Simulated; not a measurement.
A series of calculations on BH₃O₂F

### Relaxation

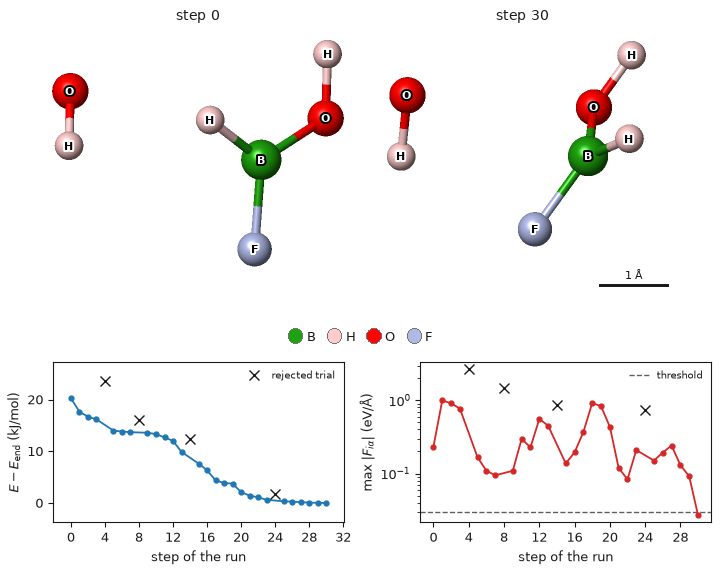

First and last geometry of a relaxation of BH3O2F (multiplicity 2), with the history of the run. A ball-and-stick model, seen at a tilt.

The run was meant to prepare an end point of a later path (reaction) calculation, from a guessed geometry; whether the relaxed structure still is that end point isn't judged here.

Theory: UHF/def2-SVP.

Input file:
```yaml
crystal:
  periodic: [false, false, false]
  atoms:
    - { symbol: B, position_ang: [0.01759, -0.184755, -0.111147] }
    - { symbol: H, position_ang: [0.22135, -0.517989, 1.016341] }
    - { symbol: O, position_ang: [0.948708, -0.220873, -1.066878] }
    - { symbol: H, position_ang: [1.794719, -0.526639, -0.781108] }
    - { symbol: F, position_ang: [-1.18484, 0.237258, -0.439534] }
    - { symbol: O, position_ang: [0.105756, -0.14831, 3.199694] }
    - { symbol: H, position_ang: [-0.818784, -0.391692, 3.234832] }
magnetization:
  spin_polarized: true
  initial_magnetization: 1
basis:
  gaussian: { orbitals: def2-SVP }
hamiltonian:
  xc: hf
relax:
  f_tol: 0.03
  max_steps: 50
output:
  orbitals: {}
```

Run as
```bash
dft run input.yaml --threads 1 --pin off --max-ram 2048MiB --backend cpu --events-out ev --progress --plain --runs-dir out
```

### Read the history and describe the run.

It converged. The atom that moves furthest after the best rigid fit is H2 (1.54 Å). By element the largest moves are H 1.54 Å, O 0.83 Å, F 0.80 Å, B 0.32 Å. Near-neighbour distances that change, for instance: B1–F5 1.316 → 1.323 Å. After 26 accepted moves (30 points after the start) the energy has fallen by 20.3 kJ/mol. The largest force component goes from 0.23 to 0.027 eV/Å. The line search rejected the trial steps at points 4, 8, 14, 24 of the run, counted from 0.

Limits of the set-up: the start holds two separate molecules, 2.2 Å apart at their closest, whose relative position is a soft coordinate and is computed without a dispersion correction; Hartree-Fock leaves out electron correlation.

### Relaxation

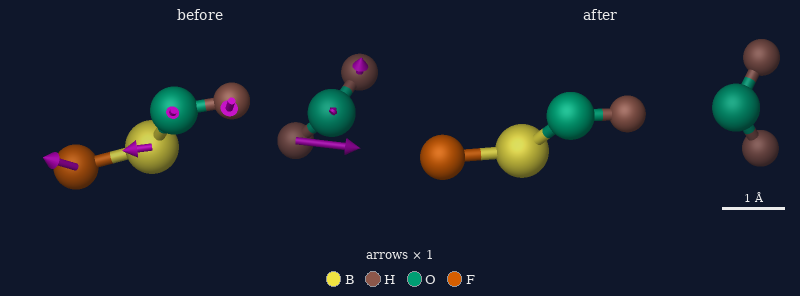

The structure of BH3O2F (multiplicity 2) before (left) and after (right) a relaxation, at one scale. The purple arrows give the displacements, at their true length.

Style: ball-and-stick. Shown from a free direction.

The run was meant to prepare an end point of a later path (reaction) calculation, from a guessed geometry; whether the relaxed structure still is that end point isn't judged here.

Computed with UHF/def2-SVP. Settings: collinear spin; force threshold 0.03 eV/Å; at most 50 steps.

What changed between the two?

Answer. An H atom moves most after the best rigid fit: 1.06 Å. By element the largest moves are H 1.06 Å, F 0.74 Å, B 0.49 Å, O 0.24 Å. Some distances before and after: H–O 0.971 → 0.946 Å, B–F 1.308 → 1.313 Å. Bond angles that change, for instance: B–O–H 113.3° → 115.4°. The energy falls by 17.5 kJ/mol in 9 accepted moves (10 points after the start). The largest force component goes from 0.92 to 0.012 eV/Å. The line search rejected the trial step at point 7 of the run, counted from 0. The forces were under the threshold at step 8 (counted from 0), but the run went on from there. The run took 12 s on 1 thread of Arm Neoverse V2, with other jobs on the host, peak memory 0.13 GiB.

Limits of the set-up: Hartree-Fock leaves out electron correlation.

### Path

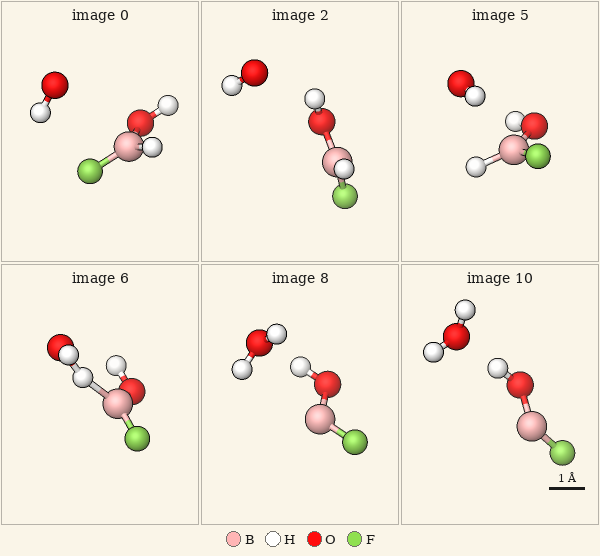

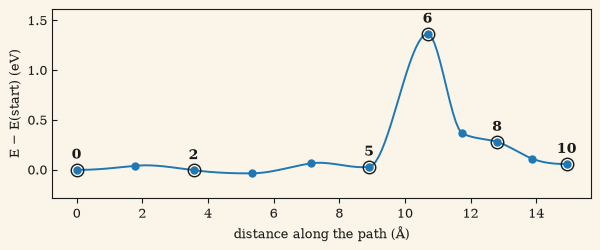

A search for the minimum-energy path of BH$_{3}$O$_{2}$F (multiplicity 2), made up at the start of BH2OF and HO by the nudged elastic band. Images are numbered from 0 (start) to 10 (end). The picture is a ball-and-stick view, seen at a tilt.

Computed with an electronic-structure code, UHF/def2-SVP. Settings: 9 movable images; climbing image; force threshold 0.05 eV/Å; iteration limit 60; starting path through a guess of the saddle point.

### Describe the mechanism and the energy profile.

The energy climbs by 1.36 eV to image 6 and then falls by 1.31 eV, so the end point sits at +0.06 eV. Image 3 lies below both ends, at −0.04 eV, which points to an intermediate minimum that so few images don't resolve. The path has more than one stage, and so few images may leave a stage unresolved. Breaking: B–H (1.19 → 3.91 Å). Forming: H–O (3.31 → 0.95 Å). The band converged in 53 iterations. The largest component of the band force went from 85 to 0.034 eV/Å. The climbing image converged on the top of the path. Its vibrational analysis gives one imaginary mode (2713i cm⁻¹), as a transition state must have.

Limits of the set-up: the start holds two separate molecules, 2.3 Å apart at their closest, whose relative position is a soft coordinate and is computed without a dispersion correction; Hartree-Fock leaves out electron correlation.
